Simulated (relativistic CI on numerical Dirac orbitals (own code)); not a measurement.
```
atom Pr  Z=59  charge=4  electrons=55
nucleus A=141  rms_radius_fm=4.8919
hamiltonian dirac-coulomb  breit=on  qed=on  c_scale=1
orbitals kli  potential=per-configuration
slater_scale 1
correlation none
mixing on
configurations
  [Xe] 4f
  [Ar] 3d9 4s2 4p6 4d10 4f2 5s2 5p6
end
absorption M4,5 T=80 lorentz=0.6 gauss=0.4
crystal_field D3h B20=910 B40=-310 B60=-1010 B66=820
```

Multiplet model: relativistic Dirac–Coulomb–Breit theory, one configuration a step, Slater integrals scaled by 1, 80 K, Voigt broadening (Lorentzian 0.6 eV, Gaussian 0.4 eV full widths), computed with a radial Dirac CI code.

The M₄,₅ X-ray absorption spectrum that results:

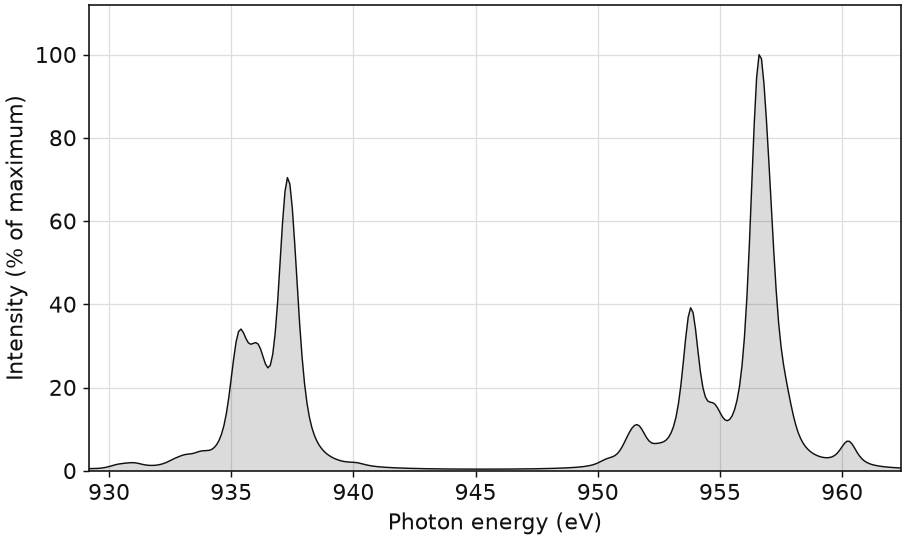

The main maxima lie at 935.4 eV (34), 937.3 eV (70), 951.6 eV (11), 953.8 eV (39), 956.6 eV (100) and 960.2 eV (7), heights in % of the largest; the centroid is at 947.9 eV. The lower edge holds 0.41 of the intensity (branching ratio, edges parted at 945 eV), and the core spin-orbit splitting of the orbitals is 21.0 eV. The ground state has S = 0.50.

Caveat: free-ion energies, so absolute edge positions are off by a few eV from solids.
